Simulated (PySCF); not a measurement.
# Run report: C₂H₅AlCl (charge +1), geometry relaxation

The run: geometry relaxation of C₂H₅AlCl, charge +1. Method and program: PBE0-D3(BJ)/def2-SVP geometry optimisation, gas phase (PySCF 2.14.0).

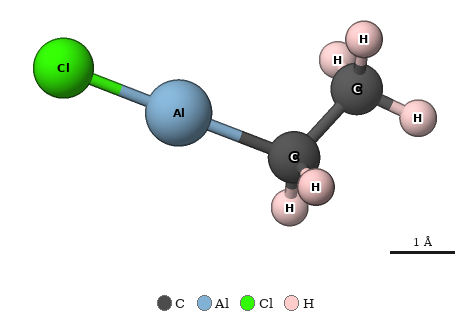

Figure 1. The starting structure (ball-and-stick view, seen at a tilt). Sticks mark near contacts. Bond lengths as drawn: Al–C 1.99 Å, Al–Cl 1.98 Å, C–C 1.54 Å and C–H 1.09 to 1.10 Å.

### Summary

```tsv
quantity	value
outcome	converged
total energy	−780.994942 hartree
point group	Cs
hardware	1 CPU thread, shared host
wall time	27 s
peak memory	0.44 GiB
```

### The input
```
{"job": {"xc": "PBE0", "basis": "def2-SVP", "d3": "d3bj", "grid": 1, "kind": "geom"}, "charge": 1, "multiplicity": 1}
C     -0.376057    -0.282378    -0.041731
Al    -0.469394     1.684604     0.215953
C      1.002077    -0.761447    -0.538488
Cl    -0.556418     3.650683     0.469709
H     -0.625897    -0.763685     0.917724
H     -1.159675    -0.567099    -0.762259
H      1.260424    -0.326422    -1.503177
H      1.795372    -0.522979     0.168751
H      0.971012    -1.843630    -0.656198
```

The first line tells a small driver script what to run in PySCF; the rest is the geometry in Å.

Launched with:
```bash
OMP_NUM_THREADS=1 python <driver script> task.json out
```

### The program's output
```
step   0  E = -780.99244621  max force = 0.035389
step   1  E = -780.99444270  max force = 0.004964
step   2  E = -780.99425374  max force = 0.012094
step   3  E = -780.99491019  max force = 0.001168
step   4  E = -780.99474924  max force = 0.004281
step   5  E = -780.99493287  max force = 0.000558
step   6  E = -780.99494170  max force = 0.000411
optimisation converged
```

### Trajectory as extended XYZ (Å, eV, eV/Å), 7 frames, from step=0 to step=6
```
9
Properties=species:S:1:pos:R:3:forces:R:3 step=0 energy=-21251.88693
C    -0.3761   -0.2824   -0.0417    0.4687   0.2419  -0.1256
Al   -0.4694    1.6846    0.2160   -0.0740  -1.8198  -0.1847
C     1.0021   -0.7614   -0.5385   -0.4279   0.5098   0.1994
Cl   -0.5564    3.6507    0.4697   -0.0317   1.0225   0.1204
H    -0.6259   -0.7637    0.9177   -0.1422   0.1806   0.1304
H    -1.1597   -0.5671   -0.7623   -0.1908   0.1937   0.0180
H     1.2604   -0.3264   -1.5032    0.1183   0.0617  -0.3417
H     1.7954   -0.5230    0.1688    0.2992  -0.0049   0.2203
H     0.9710   -1.8436   -0.6562   -0.0197  -0.3855  -0.0366
9
Properties=species:S:1:pos:R:3:forces:R:3 step=1 energy=-21251.94126
C    -0.2911   -0.3453   -0.0355   -0.2477   0.0672   0.0376
Al   -0.8174    1.5162    0.1095    0.2552  -0.0289   0.0238
C     1.1357   -0.6364   -0.4979    0.0192  -0.1163  -0.0755
Cl   -1.1494    3.5076    0.3002   -0.0553  -0.0327  -0.0061
H    -0.4985   -0.7602    0.9706   -0.0163  -0.0075  -0.0851
H    -1.0478   -0.7770   -0.7195    0.0488  -0.0274   0.0646
H     1.3712   -0.2016   -1.4792   -0.0165   0.0147   0.0003
H     1.8984   -0.3144    0.2231   -0.0215   0.0627   0.0335
H     1.2273   -1.7309   -0.6009    0.0342   0.0681   0.0068
9
Properties=species:S:1:pos:R:3:forces:R:3 step=2 energy=-21251.93612
C    -0.3673   -0.2861   -0.1118   -0.0762  -0.1891   0.0753
Al   -0.4549    1.5333    0.4667   -0.1401   0.6219  -0.0076
C     1.0117   -0.7092   -0.6229    0.1957  -0.1653   0.0062
Cl   -0.5807    3.5204    0.9119    0.0418  -0.2841  -0.0093
H    -0.7017   -0.8676    0.7690    0.0863  -0.0474  -0.0442
H    -1.1695   -0.3966   -0.8660    0.0606   0.0117  -0.0159
H     1.2780   -0.2290   -1.5789   -0.0534  -0.0073   0.1168
H     1.8166   -0.5076    0.1068   -0.1068  -0.0714  -0.1296
H     1.0041   -1.7998   -0.7989   -0.0080   0.1311   0.0082
9
Properties=species:S:1:pos:R:3:forces:R:3 step=3 energy=-21251.95398
C    -0.3534   -0.2892   -0.0565    0.0601  -0.0116  -0.0406
Al   -0.5071    1.6103    0.2491   -0.0529   0.0286   0.0250
C     1.0255   -0.7392   -0.5532    0.0023   0.0448  -0.0026
Cl   -0.6597    3.6093    0.5542    0.0004  -0.0345  -0.0133
H    -0.6361   -0.7665    0.8987    0.0068   0.0141   0.0372
H    -1.1607   -0.5292   -0.7724    0.0067   0.0031  -0.0141
H     1.2857   -0.2971   -1.5261    0.0040  -0.0210   0.0146
H     1.8285   -0.5072    0.1615   -0.0059  -0.0143  -0.0056
H     1.0137   -1.8317   -0.6840   -0.0214  -0.0091  -0.0006
9
Properties=species:S:1:pos:R:3:forces:R:3 step=4 energy=-21251.94960
C    -0.3067   -0.3392   -0.0581   -0.0344   0.0890   0.0136
Al   -0.7515    1.5333    0.1839    0.1792  -0.2201  -0.0277
C     1.1202   -0.6484   -0.5198   -0.0975   0.0037  -0.0002
Cl   -1.0741    3.5113    0.4446   -0.0500   0.1104   0.0133
H    -0.5364   -0.8052    0.9178   -0.0391  -0.0085  -0.0141
H    -1.0604   -0.7113   -0.7749   -0.0417  -0.0203   0.0167
H     1.3613   -0.1968   -1.4900    0.0142   0.0361  -0.0559
H     1.8808   -0.3455    0.2097    0.0383   0.0475   0.0586
H     1.1992   -1.7385   -0.6408    0.0308  -0.0379  -0.0043
9
Properties=species:S:1:pos:R:3:forces:R:3 step=5 energy=-21251.95460
C    -0.3317   -0.3138   -0.0494    0.0029  -0.0059  -0.0076
Al   -0.6259    1.5807    0.1670    0.0086   0.0109   0.0287
C     1.0742   -0.7004   -0.5187   -0.0045  -0.0008  -0.0109
Cl   -0.8739    3.5764    0.4141   -0.0085  -0.0115  -0.0083
H    -0.5854   -0.7550    0.9322    0.0021   0.0048  -0.0034
H    -1.1170   -0.6471   -0.7522   -0.0026   0.0027  -0.0074
H     1.3289   -0.2672   -1.4965    0.0024  -0.0079   0.0036
H     1.8538   -0.4191    0.2034   -0.0041   0.0058  -0.0003
H     1.1117   -1.7949   -0.6292    0.0037   0.0018   0.0055
9
Properties=species:S:1:pos:R:3:forces:R:3 step=6 energy=-21251.95484
C    -0.3360   -0.3086   -0.0676   -0.0025   0.0117   0.0100
Al   -0.5968    1.5786    0.2476    0.0091  -0.0079  -0.0212
C     1.0648   -0.7035   -0.5441    0.0066   0.0048   0.0074
Cl   -0.8282    3.5689    0.5471   -0.0094  -0.0048   0.0000
H    -0.6081   -0.7942    0.8875   -0.0026  -0.0035   0.0008
H    -1.1226   -0.5848   -0.7938    0.0032  -0.0024   0.0056
H     1.3230   -0.2584   -1.5151   -0.0013   0.0069  -0.0017
H     1.8486   -0.4419    0.1809    0.0007  -0.0037   0.0003
H     1.0909   -1.7966   -0.6700   -0.0039  -0.0011  -0.0013
```

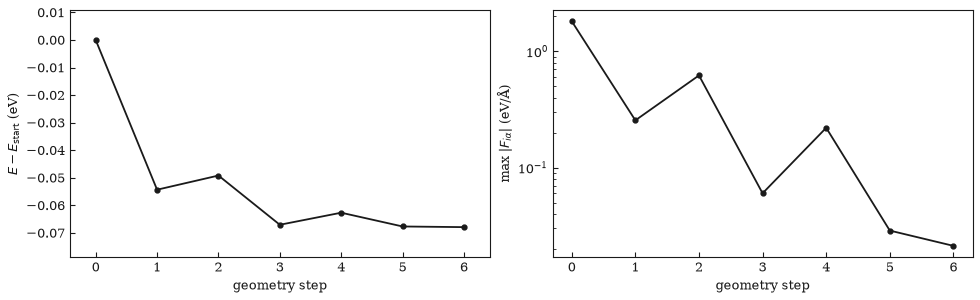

Figure 2. Progress of the relaxation, step by step (steps are counted from 0).

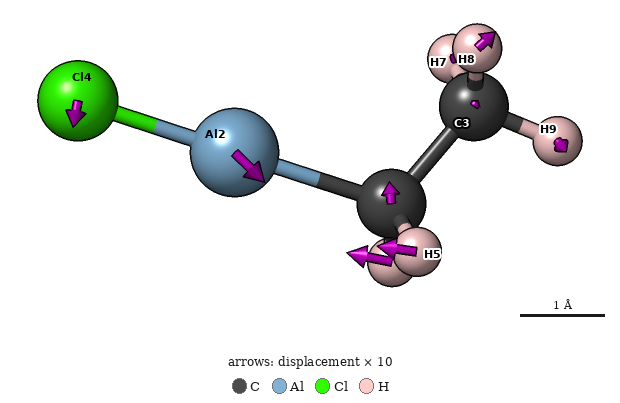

Figure 3. The starting structure with the displacements as pink arrows, magnified 10 times (ball-and-stick view, seen at a tilt). The two geometries are laid on each other by the best rigid fit. H6 moves most after the best rigid fit: 0.057 Å. Largest moves by element: H 0.057 Å, Al 0.052 Å, Cl 0.034 Å, C 0.028 Å. Among the contacts that change: C1–Al2 1.986 → 1.931 Å, Al2–Cl4 1.984 → 2.026 Å, C1–C3 1.541 → 1.531 Å, C3–H7 1.089 → 1.099 Å. Among the angles that change: Al2–C1–H5 108.0° → 104.8°, Al2–C1–C3 113.1° → 115.2°, C3–C1–H5 110.3° → 112.4°. Over 6 geometry steps the energy falls by 0.068 eV. Largest force component: 1.8 eV/Å at the start, 0.021 eV/Å at the end. (Atoms are counted from 1 in the order of the input.)

Hardware: one thread of Arm Neoverse N1. The machine was shared with other jobs.
